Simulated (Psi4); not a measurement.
Frequency calculation of GaF (part 1 of 4)

System: GaF, SMILES [F][Ga].
Method: M06-2X/aug-cc-pVDZ, RKS (Psi4 1.11).

The geometry was optimised with M06-2X/aug-cc-pVDZ.

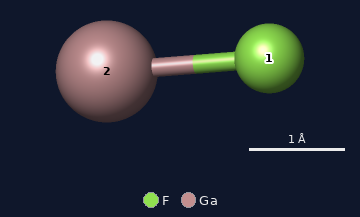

**Figure 1.** The structure as given in the input (ball-and-stick view, seen at a tilt; atoms are numbered from 1 in the order of the input). Sticks mark near contacts. Bond lengths as drawn: F–Ga 1.80 Å.

The input (fga.in)
```
memory 1600 MB

molecule geom {
  0 1
  F      0.000000     0.000000    -0.005842
  Ga     0.000000     0.000000     1.796197
  symmetry c1
}

set t 400.0
set rotational_symmetry_number 1
set df_basis_scf def2-universal-jkfit

e, wfn = frequency('m06-2x/aug-cc-pVDZ', return_wfn=True)
```

Command:
```bash
psi4 -n 1 fga.in fga.out
```

Output
```
Psi4 1.11 release

         ----------------------------------------------------------
                                   FINDIF
         ----------------------------------------------------------

  Using finite-differences of gradients to determine vibrational frequencies and
  normal modes. Resulting frequencies are only valid at stationary points.
    Generating geometries for use with 3-point formula.
    Displacement size will be 5.00e-03.
    Number of atoms is 2.
    Number of irreps is 1.
    Number of SALCs is 3.
    Translations projected? 1. Rotations projected? 0.
    Index of SALCs per irrep:
      1 :  0  1  2
    Number of SALCs per irrep:
      Irrep 1: 3
    Number of geometries (including reference) is 7.
    Number of displacements per irrep:
      Irrep 1: 6
 7 displacements needed ...

  //>>>>>>>>>>>>>>>>>>>>>>>>>>>>>>>>>>>//
  //    FiniteDifference Computations  //
  //<<<<<<<<<<<<<<<<<<<<<<<<<<<<<<<<<<<//

    -----------------------------------------------------------------------
                               Psi4 1.11 release

    h
    h
    h

    -----------------------------------------------------------------------

    Memory:     1.5 GiB
    Threads:    1
                ecpint, einsums, f̶o̶r̶t̶e̶, gauxc, gcp, g̶d̶m̶a̶, geometric, g̶p̶u̶_̶d̶f̶c̶c̶,
                i̶n̶t̶e̶g̶r̶a̶t̶o̶r̶x̶x̶, i̶p̶i̶, libefp, m̶d̶i̶, m̶p̶2̶d̶, m̶r̶c̶c̶, ooo,
                o̶p̶e̶n̶f̶e̶r̶m̶i̶o̶n̶p̶s̶i̶4̶, pcmsolver, p̶s̶i̶4̶f̶o̶c̶k̶c̶i̶, p̶s̶i̶x̶a̶s̶,
                p̶y̶e̶i̶n̶s̶u̶m̶s̶, r̶e̶s̶p̶, s̶i̶m̶i̶n̶t̶, s̶n̶s̶m̶p̶2̶,
                v̶2̶r̶d̶m̶_̶c̶a̶s̶s̶c̶f̶

gradient() will perform analytic gradient computation.

   => Loading Basis Set <=

    Name: AUG-CC-PVDZ
    Role: ORBITAL
    Keyword: BASIS

         ---------------------------------------------------------
                                   SCF
                              RKS Reference
                        1 Threads,   1525 MiB Core
         ---------------------------------------------------------

  ==> Geometry <==

    Molecular point group: c1
    Full point group: C_inf_v

    Geometry (in Bohr), charge = 0, multiplicity = 1:

       Center              X                  Y                   Z               Mass
    ------------   -----------------  -----------------  -----------------  -----------------
         F            0.000000000000     0.000000000000    -2.669538072661    18.998403162730
         GA           0.000000000000     0.000000000000     0.735822104733    68.925573500000

  Running in c1 symmetry.

  Rotational constants: A = ************  B =      0.34856  C =      0.34856 [cm^-1]
  Rotational constants: A = ************  B =  10449.57584  C =  10449.57584 [MHz]
  Nuclear repulsion =   81.929659556163884

  Charge       = 0
  Multiplicity = 1
  Electrons    = 40
  Nalpha       = 20
  Nbeta        = 20

  ==> Algorithm <==

  SCF Algorithm Type is DF.
  DIIS enabled.
  MOM disabled.
  Fractional occupation disabled.
  Guess Type is SAD.
  Energy threshold   = 1.00e-08
  Density threshold  = 1.00e-08
  Integral threshold = 1.00e-12

  ==> Primary Basis <==

  Basis Set: AUG-CC-PVDZ
    Blend: AUG-CC-PVDZ
    Number of shells: 23
    Number of basis functions: 59
    Number of Cartesian functions: 64
    Spherical Harmonics?: true
    Max angular momentum: 2

  ==> DFT Potential <==

   => LibXC <=

    Version 7.1.2

   => Composite Functional: M06-2X <=

    Deriv               =              1
    GGA                 =           TRUE
    Meta                =           TRUE

    Exchange Hybrid     =           TRUE
    MP2 Hybrid          =          FALSE

   => Exchange Functionals <=

    1.0000   XC_HYB_MGGA_X_M06_2X

   => Exact (HF) Exchange <=

    0.5400               HF

   => Correlation Functionals <=

    1.0000   XC_MGGA_C_M06_2X

   => LibXC Density Thresholds  <==

    XC_MGGA_C_M06_2X:  1.00E-12
    XC_HYB_MGGA_X_M06_2X:  1.00E-15

   => Molecular Quadrature <=

    Radial Scheme          =       TREUTLER
    Pruning Scheme         =           NONE
    Nuclear Scheme         =       TREUTLER

    Blocking Scheme        =         OCTREE
    BS radius alpha        =              1
    Pruning alpha          =              1
    Radial Points          =             75
    Spherical Points       =            302
    Total Points           =          44871
    Total Blocks           =            428
    Max Points             =            256
    Max Functions          =             59
    Weights Tolerance      =       1.00E-15

   => Loading Basis Set <=

    Name: DEF2-UNIVERSAL-JKFIT
    Role: JKFIT
    Keyword: DF_BASIS_SCF

  ==> Integral Setup <==

  DFHelper Memory: AOs need 0.011 GiB; user supplied 0.937 GiB.
  SCF_SUBTYPE=INCORE selected. In-core MEM_DF algorithm will be used.
  Using in-core AOs.

  ==> MemDFJK: Density-Fitted J/K Matrices <==

    J tasked:                   Yes
    K tasked:                   Yes
    wK tasked:                   No
    Memory [MiB]:               959
    Algorithm:                 Core
    Schwarz Cutoff:           1E-12
    Mask sparsity (%):       0.0000
    Fitting Condition:        1E-10

   => Auxiliary Basis Set <=

  Basis Set: DEF2-UNIVERSAL-JKFIT
    Blend: DEF2-UNIVERSAL-JKFIT
    Number of shells: 85
    Number of basis functions: 343
    Number of Cartesian functions: 464
    Spherical Harmonics?: true
    Max angular momentum: 5

  Cached 100.0% of DFT collocation blocks in 0.181 [GiB].

  Minimum eigenvalue in the overlap matrix is 4.0867448992E-03.
  Reciprocal condition number of the overlap matrix is 1.0700128776E-03.
    Using symmetric orthogonalization.

  ==> Pre-Iterations <==

  SCF Guess: Superposition of Atomic Densities via on-the-fly atomic UHF (no occupation information).

   -------------------------
    Irrep   Nso     Nmo
   -------------------------
     A         59      59
   -------------------------
    Total      59      59
   -------------------------

  ==> Iterations <==

                           Total Energy        Delta E     RMS |[F,P]|

   @DF-RKS iter SAD: -2020.08199572464719   -2.02008e+03   0.00000e+00
   @DF-RKS iter   1: -2024.27636157820507   -4.19437e+00   1.51070e-02 ADIIS/DIIS
   @DF-RKS iter   2: -2024.63726083597658   -3.60899e-01   7.11457e-03 ADIIS/DIIS
   @DF-RKS iter   3: -2024.70163983573048   -6.43790e-02   6.40354e-04 ADIIS/DIIS
   @DF-RKS iter   4: -2024.70199146083019   -3.51625e-04   3.96260e-04 ADIIS/DIIS
   @DF-RKS iter   5: -2024.70216860949131   -1.77149e-04   6.62696e-05 DIIS
   @DF-RKS iter   6: -2024.70217438611303   -5.77662e-06   5.21757e-06 DIIS
   @DF-RKS iter   7: -2024.70217448273615   -9.66231e-08   1.17189e-06 DIIS
   @DF-RKS iter   8: -2024.70217448829999   -5.56383e-09   1.89753e-07 DIIS
   @DF-RKS iter   9: -2024.70217448844619   -1.46201e-10   3.16950e-08 DIIS
   @DF-RKS iter  10: -2024.70217448844937   -3.18323e-12   4.59820e-09 DIIS
  Energy and wave function converged.

  ==> Post-Iterations <==

   Electrons on quadrature grid:
      Ntotal   =   39.9999692997 ; deviation = -3.070e-05

    Orbital Energies [Eh]
    ---------------------

    Doubly Occupied:

       1A   -374.801912     2A    -46.682806     3A    -41.437454
       4A    -41.437454     5A    -41.435542     6A    -25.198773
       7A     -5.796752     8A     -4.066883     9A     -4.066883
      10A     -4.059873    11A     -1.250656    12A     -1.026463
      13A     -1.026461    14A     -1.020190    15A     -1.020190
      16A     -1.014462    17A     -0.517954    18A     -0.455775
      19A     -0.455775    20A     -0.319341

    Virtual:

      21A     -0.030819    22A     -0.030819    23A      0.006610
      24A      0.020438    25A      0.031176    26A      0.031176
      27A      0.072537    28A      0.105765    29A      0.105766
      30A      0.123555    31A      0.123555    32A      0.124577
      33A      0.265011    34A      0.297940    35A      0.297940
      36A      0.326907    37A      0.327626    38A      0.327626
      39A      0.368459    40A      0.456235    41A      0.456243
      42A      0.482978    43A      0.482978    44A      0.498890
      45A      0.696144    46A      1.224410    47A      1.224772
      48A      1.355169    49A      1.355169    50A      1.401811
      51A      1.572760    52A      1.572760    53A      1.921634
      54A      2.457340    55A      4.560731    56A      4.561790
      57A      4.647992    58A      4.647992    59A      4.755819

    Final Occupation by Irrep:
              A
    DOCC [    20 ]
    NA   [    20 ]
    NB   [    20 ]

  @DF-RKS Final Energy: -2024.70217448844937

   => Energetics <=

    Nuclear Repulsion Energy =             81.9296595561638838
    One-Electron Energy =               -2987.0251632030317523
    Two-Electron Energy =                 920.7956097883916300
    DFT Exchange-Correlation Energy =     -40.4022806299731982
    Empirical Dispersion Energy =           0.0000000000000000
    VV10 Nonlocal Energy =                  0.0000000000000000
    Total Energy =                      -2024.7021744884491454

Computation Completed

Properties will be evaluated at   0.000000,   0.000000,   0.000000 [a0]

Properties computed using the SCF density matrix

 Multipole Moments:

 ------------------------------------------------------------------------------------
     Multipole            Electronic (a.u.)      Nuclear  (a.u.)        Total (a.u.)
 ------------------------------------------------------------------------------------

 L = 1.  Multiply by 2.5417464519 to convert [e a0] to [Debye]
 Dipole X            :         -0.0000000            0.0000000           -0.0000000
 Dipole Y            :         -0.0000000            0.0000000           -0.0000000
 Dipole Z            :          2.1452198           -1.2153574            0.9298624
 Magnitude           :                                                    0.9298624

 ------------------------------------------------------------------------------------

	total time  =          6 seconds =       0.10 minutes

         ------------------------------------------------------------
                                   SCF GRAD
         ------------------------------------------------------------

  ==> Geometry <==

    Molecular point group: c1
    Full point group: C_inf_v

    Geometry (in Bohr), charge = 0, multiplicity = 1:

       Center              X                  Y                   Z               Mass
    ------------   -----------------  -----------------  -----------------  -----------------
         F            0.000000000000     0.000000000000    -2.669538072661    18.998403162730
         GA           0.000000000000     0.000000000000     0.735822104733    68.925573500000

  Nuclear repulsion =   81.929659556163884

  ==> Basis Set <==

  Basis Set: AUG-CC-PVDZ
    Blend: AUG-CC-PVDZ
    Number of shells: 23
    Number of basis functions: 59
    Number of Cartesian functions: 64
    Spherical Harmonics?: true
    Max angular momentum: 2

  ==> DFJKGrad: Density-Fitted SCF Gradients <==

    Gradient:                    1
    J tasked:                  Yes
    K tasked:                  Yes
    wK tasked:                  No
    Integrals threads:           1
    Memory [MiB]:             1144
    Schwarz Cutoff:          1E-12
    Fitting Condition:       1E-10

   => Auxiliary Basis Set <=

  Basis Set: DEF2-UNIVERSAL-JKFIT
    Blend: DEF2-UNIVERSAL-JKFIT
    Number of shells: 85
    Number of basis functions: 343
    Number of Cartesian functions: 464
    Spherical Harmonics?: true
    Max angular momentum: 5

   => Molecular Quadrature <=

    Radial Scheme          =       TREUTLER
    Pruning Scheme         =           NONE
    Nuclear Scheme         =       TREUTLER

    Blocking Scheme        =         OCTREE
    BS radius alpha        =              1
    Pruning alpha          =              1
    Radial Points          =             75
    Spherical Points       =            302
    Total Points           =          44871
    Total Blocks           =            428
    Max Points             =            256
    Max Functions          =             59
    Weights Tolerance      =       1.00E-15

  -Total Gradient:
     Atom            X                  Y                   Z
    ------   -----------------  -----------------  -----------------
       1        0.000000000000     0.000000000000    -0.000459000351
       2       -0.000000000001     0.000000000000    -0.000554125603

	total time  =          2 seconds =       0.03 minutes

    Psi4 run time: 0:00:07.36

    -----------------------------------------------------------------------
                               Psi4 1.11 release

    h
    h
    h

    -----------------------------------------------------------------------

    Memory:     1.5 GiB
    Threads:    1
                ecpint, einsums, f̶o̶r̶t̶e̶, gauxc, gcp, g̶d̶m̶a̶, geometric, g̶p̶u̶_̶d̶f̶c̶c̶,
                i̶n̶t̶e̶g̶r̶a̶t̶o̶r̶x̶x̶, i̶p̶i̶, libefp, m̶d̶i̶, m̶p̶2̶d̶, m̶r̶c̶c̶, ooo,
                o̶p̶e̶n̶f̶e̶r̶m̶i̶o̶n̶p̶s̶i̶4̶, pcmsolver, p̶s̶i̶4̶f̶o̶c̶k̶c̶i̶, p̶s̶i̶x̶a̶s̶,
                p̶y̶e̶i̶n̶s̶u̶m̶s̶, r̶e̶s̶p̶, s̶i̶m̶i̶n̶t̶, s̶n̶s̶m̶p̶2̶,
                v̶2̶r̶d̶m̶_̶c̶a̶s̶s̶c̶f̶

gradient() will perform analytic gradient computation.

  ==> Geometry <==

    Molecular point group: c1
    Full point group: C_inf_v

    Geometry (in Bohr), charge = 0, multiplicity = 1:

       Center              X                  Y                   Z               Mass
    ------------   -----------------  -----------------  -----------------  -----------------
         F           -0.001015659155     0.000000000000    -2.669538072661    18.998403162730
         GA           0.000279952725     0.000000000000     0.735822104733    68.925573500000

  Running in c1 symmetry.

  Rotational constants: A = ************  B =      0.34856  C =      0.34856 [cm^-1]
  Rotational constants: A = ************  B =  10449.57432  C =  10449.57432 [MHz]
  Nuclear repulsion =   81.929653626434913

  Charge       = 0
  Multiplicity = 1
  Electrons    = 40
  Nalpha       = 20
  Nbeta        = 20

   => Molecular Quadrature <=

    Radial Scheme          =       TREUTLER
    Pruning Scheme         =           NONE
    Nuclear Scheme         =       TREUTLER

    Blocking Scheme        =         OCTREE
    BS radius alpha        =              1
    Pruning alpha          =              1
    Radial Points          =             75
    Spherical Points       =            302
    Total Points           =          44875
    Total Blocks           =            424
    Max Points             =            256
    Max Functions          =             59
    Weights Tolerance      =       1.00E-15

   => Auxiliary Basis Set <=

  Basis Set: DEF2-UNIVERSAL-JKFIT
    Blend: DEF2-UNIVERSAL-JKFIT
    Number of shells: 85
    Number of basis functions: 343
    Number of Cartesian functions: 464
    Spherical Harmonics?: true
    Max angular momentum: 5

  Cached 100.0% of DFT collocation blocks in 0.181 [GiB].

  Minimum eigenvalue in the overlap matrix is 4.0867456324E-03.
  Reciprocal condition number of the overlap matrix is 1.0700130848E-03.
    Using symmetric orthogonalization.

  ==> Iterations <==

                           Total Energy        Delta E     RMS |[F,P]|

   @DF-RKS iter SAD: -2020.08199556204863   -2.02008e+03   0.00000e+00
   @DF-RKS iter   1: -2024.27636159850999   -4.19437e+00   1.51070e-02 ADIIS/DIIS
   @DF-RKS iter   2: -2024.63726084684890   -3.60899e-01   7.11457e-03 ADIIS/DIIS
   @DF-RKS iter   3: -2024.70163983627936   -6.43790e-02   6.40353e-04 ADIIS/DIIS
   @DF-RKS iter   4: -2024.70199146135587   -3.51625e-04   3.96259e-04 ADIIS/DIIS
   @DF-RKS iter   5: -2024.70216860903088   -1.77148e-04   6.62697e-05 DIIS
   @DF-RKS iter   6: -2024.70217438567011   -5.77664e-06   5.21757e-06 DIIS
   @DF-RKS iter   7: -2024.70217448229528   -9.66252e-08   1.17189e-06 DIIS
   @DF-RKS iter   8: -2024.70217448785752   -5.56224e-09   1.89753e-07 DIIS
   @DF-RKS iter   9: -2024.70217448800349   -1.45974e-10   3.16950e-08 DIIS
   @DF-RKS iter  10: -2024.70217448800690   -3.41061e-12   4.59820e-09 DIIS
  Energy and wave function converged.

  ==> Post-Iterations <==

   Electrons on quadrature grid:
      Ntotal   =   39.9999692997 ; deviation = -3.070e-05

    Final Occupation by Irrep:
              A
    DOCC [    20 ]
    NA   [    20 ]
    NB   [    20 ]

  @DF-RKS Final Energy: -2024.70217448800690

   => Energetics <=

    Nuclear Repulsion Energy =             81.9296536264349129
    One-Electron Energy =               -2987.0251512781783276
    Two-Electron Energy =                 920.7956037777933034
    DFT Exchange-Correlation Energy =     -40.4022806140569912
    Empirical Dispersion Energy =           0.0000000000000000
    VV10 Nonlocal Energy =                  0.0000000000000000
    Total Energy =                      -2024.7021744880069036

Computation Completed

Properties will be evaluated at   0.000000,   0.000000,   0.000000 [a0]

Properties computed using the SCF density matrix

 Multipole Moments:

 ------------------------------------------------------------------------------------
     Multipole            Electronic (a.u.)      Nuclear  (a.u.)        Total (a.u.)
 ------------------------------------------------------------------------------------

 L = 1.  Multiply by 2.5417464519 to convert [e a0] to [Debye]
 Dipole X            :          0.0008162           -0.0004624            0.0003538
 Dipole Y            :          0.0000000            0.0000000            0.0000000
 Dipole Z            :          2.1452201           -1.2153574            0.9298627
 Magnitude           :                                                    0.9298628

 ------------------------------------------------------------------------------------

	total time  =          4 seconds =       0.07 minutes
```

The Psi4 run behind this (2 atoms in its input) needed 49 s on one thread of Intel Xeon Platinum 8259CL (Skylake/Cascade Lake). The host was shared with other jobs.
